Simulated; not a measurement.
**YbTl3: geometry relaxation**

- system: YbTl3 (Pm-3m, 4 atoms in the cell)
- method: DFT PBE, scalar-relativistic, plane waves, PAW, no spin polarisation

The structure was built on a prototype by a generator; it need not be a known phase. Figures and captions count atoms from 1; the log counts them from 0 in places.

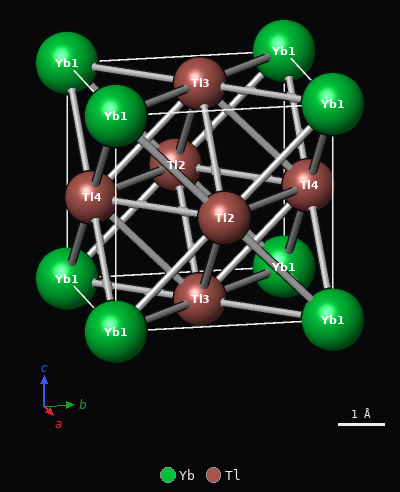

Fig. 1: The starting structure (ball-and-stick view of the cell of the calculation, seen slightly off an axis; atoms are numbered from 1 in the order of the input). An atom can appear more than once, as a periodic image. Near neighbours in the periodic cell (some may lie outside the picture): Yb has 12 Tl at 3.42 Å; Tl has 8 Tl at 3.42 Å and 4 Yb at 3.42 Å.

Results in brief:

```tsv
quantity	value
outcome	converged
space group (tolerance 0.01 Å)	Pm-3m (221)
electrons treated	63
free energy	−48128.3307 eV
Fermi energy	11.313 eV
gap on the k-point mesh	none (metallic)
pressure	−0.01 GPa
final volume	113.34 Å³
largest force (length of the vector) at the end	under 0.001 eV/Å
final cell	a = 4.839 Å, b = 4.839 Å, c = 4.839 Å, α = 90.00°, β = 90.00°, γ = 90.00°
hardware	8 threads of Arm Neoverse V2, 24 GiB of memory available, shared host
wall time	2.4 s (CPU time 16 s)
peak memory	0.58 GiB
```

Remarks:

Spin–orbit coupling is left out, which matters for Tl.

Input:
```yaml
crystal:
  lattice:
    - [4.8433993605, 0.0, 0.0]
    - [0.0, 4.8433993605, 0.0]
    - [0.0, 0.0, 4.8433993605]
  atoms:
    - { symbol: Yb, position: [0.0, 0.0, 0.0] }
    - { symbol: Tl, position: [0.0, 0.5, 0.5] }
    - { symbol: Tl, position: [0.5, 0.5, 0.0] }
    - { symbol: Tl, position: [0.5, 0.0, 0.5] }
basis:
  ecutwfc: 420
kpoints:
  mp_grid: { grid: [6, 6, 6] }
hamiltonian:
  xc: pbe
scf:
  occupations: { method: gaussian, width: 0.05 }
output:
  forces: true
  stress: true
  eigenvalues: true
relax:
  adjacent_minimum: "off"
  f_tol: 0.005
  max_steps: 80
  cell: { stress_tol: 0.05 }
```

Launched with:
```bash
dft run input.yaml --threads 8 --pin off --max-ram 14336MiB --backend cpu --events-out ev --progress --plain --runs-dir out
```

The program's output:
```
Engine: dft, aarch64-unknown-linux-gnu
Pseudopotentials: kind: paw
Pseudopotential: Yb, paw, valence charge 24, recommended cutoff 420 eV (normal), Yb.paw
Pseudopotential: Tl, paw, valence charge 13, recommended cutoff 420 eV (normal), Tl.paw
Functional definition: PBE
  parameter kappa = 0.804
  parameter beta = 0.06672455060314922
  exchange = pbe_x(kappa = kappa, mu = beta*pi^2/3)
  correlation = pbe_c(beta = beta)
Crystal: 4 atoms, lattice volume = 113.619 Å³
Basis set: ecut = 420 eV, 2205 PW (Γ), exchange–correlation on 72×72×72 points (8 copies of the dense FFT grid, shifted against one another)
Bands: 38, of which v1, the nominal top of the filled ones, is band 32 counted from 1 (31 counted from 0)
Symmetry: 48 space group operations
Space group: Pm-3m (ITA 221), of the structure as read, at distance tolerance 4.8e-5 Å
k-points: 20 of 216
Non-local potential: Yb, projectors of the file, l = 0: 3, l = 1: 2, l = 2: 2, l = 3: 3
Non-local potential: Tl, projectors of the file, l = 0: 2, l = 1: 2, l = 2: 2, l = 3: 1
PAW form: soft (Blöchl's): semilocal exchange-correlation on the pseudo side does not see the compensation charge
PAW one-centre angular grid: Yb, 590 points (default); XC on 64 Gauss nodes
PAW one-centre angular grid: Tl, 590 points (default); XC on 64 Gauss nodes
Initial density: superposition of atomic densities (neutral atoms: chi_scale 0, normalization atom), corrected by the library's trained network
Initial wavefunctions: pseudopotential atomic-orbital guess
Functional: x = pbe(κ = 0.804, μ = 0.2195149727645171), c = pbe(β = 0.06672455060314922)
SCF iter   1: F=—  HF=-48128.350435 eV  |F-HF|=—  |Δ(HF+E_count)|=         —  Δρ=1.17e-2  dr2=1.60e-1  ethr=1.77e-3  ⟨swp⟩=6.8  Hψ=3047  notcnv=0
preconditioner: auto → Kerker (q_TF=auto, 2.473 Å⁻¹)  [metal: Δε(μ)=0.051 eV  Ē_g=11.452 eV  σ=0.050 eV  W_gap=0.50  n_scr=26 (ndim 8)  ℏωp=27.2 eV  f_vac=0.000  D(μ)=3.34/eV (n_scr^D=26)]
SCF iter   2: F=—  HF=-48128.334851 eV  |F-HF|=—  |Δ(HF+E_count)|=   1.56e-2  Δρ=2.46e-3  dr2=1.25e-2  ethr=2.54e-4  ⟨swp⟩=2.0  Hψ=1391  notcnv=0  defer=20
preconditioner: auto → Resta (q_TF=auto, 2.473 Å⁻¹)  ε∞=6.7  [insulator: Δε(μ)=0.057 eV  Ē_g=11.419 eV  σ=0.050 eV  W_gap=0.55  n_scr=26 (ndim 8)  ℏωp=27.2 eV  f_vac=0.000  D(μ)=3.02/eV (n_scr^D=18)  ε∞_Penn≈6.7]
SCF iter   3: F=—  HF=-48128.331475 eV  |F-HF|=—  |Δ(HF+E_count)|=   3.38e-3  Δρ=1.29e-3  dr2=3.98e-3  ethr=1.98e-5  ⟨swp⟩=1.8  Hψ=977  notcnv=0  defer=20
SCF iter   4: F=—  HF=-48128.330515 eV  |F-HF|=—  |Δ(HF+E_count)|=   9.60e-4  Δρ=3.85e-4  dr2=1.37e-4  ethr=6.31e-6  ⟨swp⟩=2.0  Hψ=992  notcnv=0  defer=20
SCF iter   5: F=—  HF=-48128.330582 eV  |F-HF|=—  |Δ(HF+E_count)|=   6.64e-5  Δρ=2.28e-4  dr2=8.27e-5  ethr=2.17e-7  ⟨swp⟩=2.0  Hψ=1227  notcnv=0  defer=20
SCF iter   6: F=—  HF=-48128.330583 eV  |F-HF|=—  |Δ(HF+E_count)|=   9.75e-7  Δρ=2.40e-5  dr2=1.35e-6  ethr=1.31e-7  ⟨swp⟩=1.6  Hψ=758  notcnv=0  defer=20
SCF iter   7: F=—  HF=-48128.330582 eV  |F-HF|=—  |Δ(HF+E_count)|=   6.96e-7  Δρ=1.85e-5  dr2=4.69e-7  ethr=2.15e-9  ⟨swp⟩=2.0  Hψ=1359  notcnv=0  defer=20
SCF iter   8: F=-48128.330582 eV  HF=-48128.330582 eV  |F-HF|=8.51e-10  |Δ(HF+E_count)|=   2.75e-8  Δρ=1.86e-6  dr2=4.83e-9  ethr=1.59e-10  ⟨swp⟩=9.4  Hψ=4300  notcnv=0
SCF 1 converged in 8 iterations: F = -48128.330582 eV  dr2 = 4.83e-9
  greatest PAW one-centre occupation: 0.996 electrons in one spin orbital (limit 2), on the Yb atom at site 0 (counted from 0), in its partial waves of l = 0
relax step   1: F+E_penalty+E_count = -48128.33058213 eV  Δ(F+E_penalty+E_count) = +0.000e0 eV  max|allowed force component| = 2.217e-28 eV/Å  Δτ_max = 0.0000 Å  P = -0.093 GPa  Ω = 113.619 Å³  (8 SCF iters, dr2 threshold 1.00e-7 eV, accepted)
Crystal: 4 atoms, lattice volume = 113.345 Å³
Initial density: handed on by an earlier stage of this run
Initial wavefunctions: those handed on with the density
iter 1 solved again at ethr=1.17e-7 eV; its pass at ethr=3.10e-3 eV (dr2=7.34e-5 eV) is discarded
SCF iter   1: F=—  HF=-48128.330761 eV  |F-HF|=—  |Δ(HF+E_count)|=         —  Δρ=1.81e-4  dr2=3.22e-5  ethr=1.17e-7  ⟨swp⟩=2.0  Hψ=3564  notcnv=0
preconditioner: auto → Resta (q_TF=auto, 2.474 Å⁻¹)  ε∞=6.7  [insulator: Δε(μ)=0.065 eV  Ē_g=11.439 eV  σ=0.050 eV  W_gap=0.61  n_scr=26 (ndim 8)  ℏωp=27.2 eV  f_vac=0.000  D(μ)=2.93/eV (n_scr^D=18)  ε∞_Penn≈6.7]
SCF iter   2: F=—  HF=-48128.330769 eV  |F-HF|=—  |Δ(HF+E_count)|=   8.01e-6  Δρ=7.86e-5  dr2=6.97e-6  ethr=5.11e-8  ⟨swp⟩=2.0  Hψ=1039  notcnv=0
SCF iter   3: F=—  HF=-48128.330757 eV  |F-HF|=—  |Δ(HF+E_count)|=   1.18e-5  Δρ=2.01e-5  dr2=5.16e-7  ethr=1.11e-8  ⟨swp⟩=2.2  Hψ=1271  notcnv=0
SCF iter   4: F=—  HF=-48128.330757 eV  |F-HF|=—  |Δ(HF+E_count)|=   1.55e-7  Δρ=3.02e-6  dr2=1.29e-8  ethr=8.19e-10  ⟨swp⟩=2.1  Hψ=1325  notcnv=0
iter 5 did not close the SCF: its close was put off for the readings that it lacked (scf_convergence_deferred on its scf_iter line)
SCF iter   5: F=-48128.330757 eV  HF=-48128.330757 eV  |F-HF|=4.39e-9  |Δ(HF+E_count)|=   4.40e-9  Δρ=1.46e-6  dr2=3.67e-9  ethr=2.05e-11  ⟨swp⟩=2.6  Hψ=1437  notcnv=0
SCF iter   6: F=-48128.330757 eV  HF=-48128.330757 eV  |F-HF|=2.18e-11  |Δ(HF+E_count)|=  4.15e-10  Δρ=4.18e-7  dr2=1.66e-10  ethr=5.83e-12  ⟨swp⟩=2.6  Hψ=2929  notcnv=0
SCF 2 converged in 6 iterations: F = -48128.330757 eV  dr2 = 1.66e-10
relax step   2: F+E_penalty+E_count = -48128.33075719 eV  Δ(F+E_penalty+E_count) = -1.751e-4 eV  max|allowed force component| = 1.617e-29 eV/Å  Δτ_max = 0.0000 Å  P = -0.010 GPa  Ω = 113.345 Å³  energy of the carried Pulay correction = +8.709e-5 eV  (6 SCF iters, dr2 threshold 2.15e-8 eV, accepted)
Initial wavefunctions: pseudopotential atomic-orbital guess (no wavefunctions were taken with the density)
iter 1 solved again at ethr=3.32e-7 eV; its pass at ethr=3.10e-3 eV (dr2=2.09e-4 eV) is discarded
SCF iter   1: F=—  HF=-48128.330649 eV  |F-HF|=—  |Δ(HF+E_count)|=         —  Δρ=1.08e-5  dr2=9.15e-8  ethr=3.32e-7  ⟨swp⟩=3.5  Hψ=5326  notcnv=0
eigensolver tolerance schedule: the retry pair's looser diagonalisation over-reported the residual by 2284.65 of it (diagonalisation noise at 0.32 of the residual, at the tolerance the schedule requests for it); recorded, not acted on — ethr = c·dr2/N_el stays at c = 1.0e-1
preconditioner: auto → Resta (q_TF=auto, 2.474 Å⁻¹)  ε∞=6.7  [insulator: Δε(μ)=0.065 eV  Ē_g=11.441 eV  σ=0.050 eV  W_gap=0.61  n_scr=26 (ndim 8)  ℏωp=27.2 eV  f_vac=0.000  D(μ)=2.93/eV (n_scr^D=18)  ε∞_Penn≈6.7]
SCF iter   2: F=—  HF=-48128.330659 eV  |F-HF|=—  |Δ(HF+E_count)|=   1.01e-5  Δρ=8.17e-6  dr2=6.16e-8  ethr=1.45e-10  ⟨swp⟩=3.4  Hψ=1976  notcnv=0
SCF iter   3: F=—  HF=-48128.330659 eV  |F-HF|=—  |Δ(HF+E_count)|=   3.67e-9  Δρ=3.81e-6  dr2=1.29e-8  ethr=9.77e-11  ⟨swp⟩=1.0  Hψ=760  notcnv=0
SCF iter   4: F=—  HF=-48128.330659 eV  |F-HF|=—  |Δ(HF+E_count)|=  4.07e-10  Δρ=1.11e-6  dr2=1.18e-9  ethr=2.04e-11  ⟨swp⟩=2.0  Hψ=1020  notcnv=0
SCF iter   5: F=—  HF=-48128.330659 eV  |F-HF|=—  |Δ(HF+E_count)|=  1.02e-10  Δρ=3.50e-7  dr2=1.17e-10  ethr=1.87e-12  ⟨swp⟩=2.0  Hψ=1046  notcnv=0
SCF iter   6: F=-48128.330659 eV  HF=-48128.330659 eV  |F-HF|=2.18e-11  |Δ(HF+E_count)|=  7.28e-12  Δρ=6.25e-8  dr2=3.24e-12  ethr=1.00e-12  ⟨swp⟩=5.3  Hψ=3352  notcnv=0
SCF 3 converged in 6 iterations: F = -48128.330659 eV  dr2 = 3.24e-12
relax step   3: F+E_penalty+E_count = -48128.33065949 eV  Δ(F+E_penalty+E_count) = +9.770e-5 eV  max|allowed force component| = 6.245e-30 eV/Å  Δτ_max = 0.0000 Å  P = -0.010 GPa  Ω = 113.345 Å³  stress off target by 1.01e-2 GPa  SCF on the basis re-selected at this cell (its energy is not comparable with the rows above)  (6 SCF iters)
```

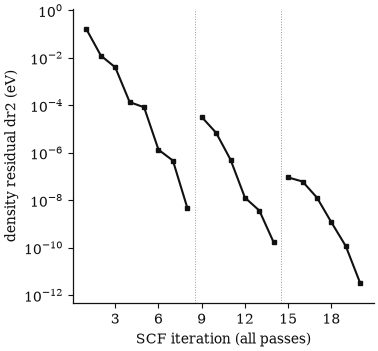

Fig. 2: Convergence of the self-consistent field: density residual dr2 against the SCF iteration. The dotted lines part the SCF passes of the relaxation: geometry steps, rejected trials and re-solves on a re-selected basis. The passes take 8, 6 and 6 iterations.

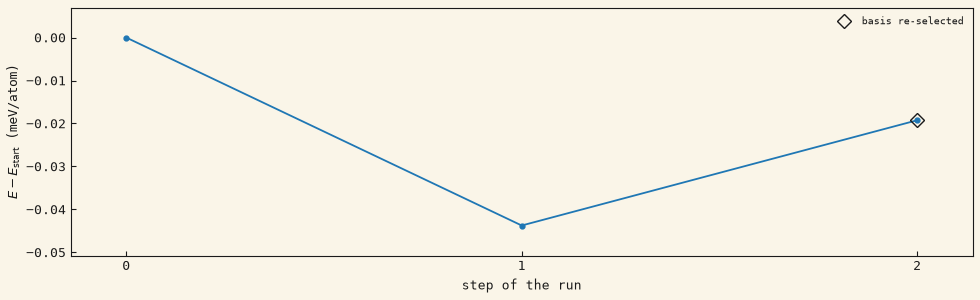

Fig. 3: Progress of the relaxation, step by step (the first geometry is step 0 here and step 1 in the log). The energy falls by next to nothing (0.0 meV per atom) in 1 geometry step. All forces vanish by symmetry, so only the cell relaxes. Pressure: −0.09 GPa at the start and −0.01 GPa at the end. No atom moves by more than 0.005 Å relative to the cell. A last SCF at the same geometry on a re-selected plane-wave basis shifts the energy by +0.0 meV per atom.

```
basis re-selected at this cell: Δ(F+E_penalty+E_count) = +9.770e-5 eV, ΔP = -0.000 GPa vs the last step (what re-selecting the basis moved, of the pressure what is left beyond the Pulay correction that the steps carried, after the strain that the cell walked since its last selection, with what the two solves' SCF thresholds leave and, on support functions, any second-order correction that the steps lacked; it is no measure of the basis error at this ecutwfc). This SCF's stress stands 1.01e-2 GPa from its target on what of the cell is left free (relax.cell.stress_tol is 5.00e-2 GPa) and its largest allowed force component is 6.25e-30 eV/Å (relax.f_tol is 5.00e-3 eV/Å): within both
SCF converged after 6 iterations
Free energy (F): -48128.330659 eV
Harris-Foulkes:  -48128.330659 eV  (|F-HF|=2.18e-11)
Internal energy: -48128.326995 eV  (E = F + TS)
E sigma→0 (E₀):  -48128.328827 eV
Entropy (-TS):   -0.003664 eV (-0.916 meV/atom)
Fermi energy:    11.312530 eV
--- Per-component energies (eV) ---
  E_band       = 77.592906
  E_kinetic    = 1357.273182
  E_local      = -8974.409425  (includes V_loc(G=0)·N_el)
  E_nonlocal   = 1501.166969
  E_hartree    = 3764.627745
  E_xc         = -854.904306
  E_vxc        = -629.585784  (∫ρ·V_xc dr)
  E_paw        = -37849.527967  (= ΣΔE_a)
  E_vpaw       = -706.107815  (= ΣTr[D̂ρ^β])
  E_aug_tail   = 0.000104  (compensation charges beyond the density's cutoff)
  E_ewald      = -7072.553297
  E_smearing   = -0.003664  (= −TS)
  E_closure    = -0.000000  (closes the sum)
  Σ components = -48128.330659   (vs F -48128.330659, Δ=0.00e0)
--- Forces (eV/Å), atoms counted from 1 ---
  atom   1  Yb     0.00000000     0.00000000    -0.00000000
  atom   2  Tl     0.00000000     0.00000000     0.00000000
  atom   3  Tl     0.00000000     0.00000000    -0.00000000
  atom   4  Tl    -0.00000000     0.00000000     0.00000000
  max |Σ_I F_I| component: 8.68e-30 eV/Å
--- Stress (GPa, compression-positive) ---
       -0.010070       0.000000      -0.000000
        0.000000      -0.010070       0.000000
       -0.000000       0.000000      -0.010070
  P = ⅓ Tr σ = -0.0101 GPa (-0.101 kbar)
--- Band table (eV; the first three rows and the last of 20) ---
  k-point 0: bands = ["-40.2635", "-12.6460", "-12.6460", "-12.6460", "-0.4599", "-0.4494", "-0.4494", "-0.4494", "-0.2553", "-0.2553", "-0.0090", "-0.0090", "-0.0090", "0.1601", "0.1601", "0.3210", "0.3944", "0.3944", "0.3944", "1.8783", "7.4600", "7.4600", "10.1343", "10.1343", "10.1343", "10.9513", "10.9513", "10.9513", "10.9817", "11.0836", "11.0836", "11.0836", "13.9450", "14.8893", "14.8893", "14.8893", "14.9429", "14.9429"]
  k-point 1: bands = ["-40.2634", "-12.6497", "-12.6461", "-12.6461", "-0.4377", "-0.4204", "-0.4036", "-0.4036", "-0.2419", "-0.2171", "-0.0210", "-0.0058", "-0.0058", "0.1301", "0.1609", "0.2928", "0.3315", "0.3315", "0.3945", "2.0777", "6.5742", "7.5396", "10.2646", "10.2646", "10.6758", "10.9543", "10.9543", "10.9574", "10.9821", "11.0797", "11.0797", "11.1480", "13.3144", "14.0285", "14.0285", "14.5594", "14.8841", "15.1634"]
  k-point 2: bands = ["-40.2634", "-12.6572", "-12.6464", "-12.6464", "-0.4120", "-0.3237", "-0.2766", "-0.2766", "-0.2110", "-0.1213", "-0.0475", "-0.0035", "-0.0035", "0.0462", "0.1583", "0.1748", "0.1748", "0.2213", "0.3945", "2.6631", "5.1257", "7.7286", "10.5609", "10.5609", "10.9595", "10.9595", "10.9633", "10.9829", "10.9866", "11.0524", "11.0524", "11.6949", "11.9822", "13.3831", "13.3831", "14.7622", "14.8738", "15.5628"]
  k-point 19: bands = ["-40.2632", "-12.6551", "-12.6551", "-12.6551", "-0.3531", "-0.3245", "-0.3245", "-0.3245", "-0.1966", "-0.1966", "-0.1966", "0.0489", "0.0489", "0.0489", "0.0646", "0.0646", "0.3332", "0.3332", "0.3332", "5.7016", "5.7016", "5.7016", "8.4275", "9.3728", "9.3728", "9.3728", "10.9837", "10.9837", "10.9837", "10.9980", "10.9980", "10.9980", "11.0156", "12.8289", "15.6861", "15.6861", "16.3936", "16.3936"]
--- Relaxed structure (2 steps of the walk, 2 accepted, 1 SCFs on fresh bases) ---
  F+E_penalty+E_count = -48128.33065949 eV   max|allowed force component| = 6.245e-30 eV/Å   (the final SCF, on the basis selected at the relaxed cell)
  cell:  # Å, volume = 113.3445 Å³
    - [4.839496869905303, 0.0, 3.209883240645393e-35]
    - [6.419766481290786e-35, 4.839496869905303, 0.0]
    - [-3.209883240645393e-35, 0.0, 4.839496869905303]
  atoms:
    - { symbol: Yb, position: [-8.387721461858639e-36, 1.0355211681306961e-36, -1.0355211681306964e-37] }
    - { symbol: Tl, position: [1.0251659564493889e-35, 0.5, 0.5] }
    - { symbol: Tl, position: [0.5, 0.5, 1.5532817521960435e-36] }
    - { symbol: Tl, position: [0.5, -6.213127008784177e-37, 0.5] }
```

Trajectory as extended XYZ (Å, eV, eV/Å), 3 frames, from step=1 to step=3:
```
4
Lattice="4.8434 0.0000 0.0000 0.0000 4.8434 0.0000 0.0000 0.0000 4.8434" Properties=species:S:1:pos:R:3:forces:R:3 step=1 energy=-48128.33058 pressure_GPa=-0.09
Yb    0.0000    0.0000    0.0000    0.0000   0.0000   0.0000
Tl    0.0000    2.4217    2.4217    0.0000   0.0000   0.0000
Tl    2.4217    2.4217    0.0000    0.0000   0.0000   0.0000
Tl    2.4217    0.0000    2.4217    0.0000   0.0000   0.0000
4
Lattice="4.8395 0.0000 0.0000 0.0000 4.8395 0.0000 0.0000 0.0000 4.8395" Properties=species:S:1:pos:R:3:forces:R:3 step=2 energy=-48128.33076 pressure_GPa=-0.01
Yb    0.0000    0.0000    0.0000    0.0000   0.0000   0.0000
Tl    0.0000    2.4197    2.4197    0.0000   0.0000   0.0000
Tl    2.4197    2.4197    0.0000    0.0000   0.0000   0.0000
Tl    2.4197    0.0000    2.4197    0.0000   0.0000   0.0000
4
Lattice="4.8395 0.0000 0.0000 0.0000 4.8395 0.0000 0.0000 0.0000 4.8395" Properties=species:S:1:pos:R:3:forces:R:3 step=3 energy=-48128.33066 pressure_GPa=-0.01
Yb    0.0000    0.0000    0.0000    0.0000   0.0000   0.0000
Tl    0.0000    2.4197    2.4197    0.0000   0.0000   0.0000
Tl    2.4197    2.4197    0.0000    0.0000   0.0000   0.0000
Tl    2.4197    0.0000    2.4197    0.0000   0.0000   0.0000
```

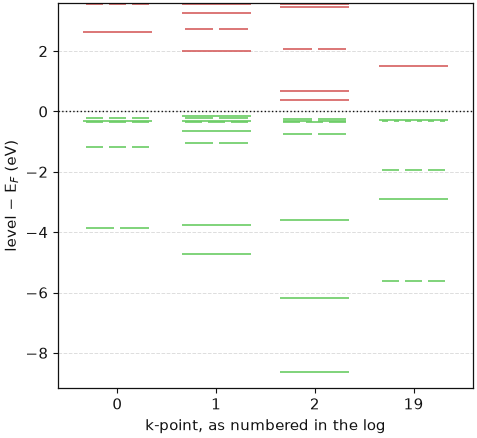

Fig. 4: Kohn–Sham levels near the Fermi level (dotted) at the few k-points that the log prints; levels within 0.02 eV of each other stand side by side. The system is metallic on the full mesh.
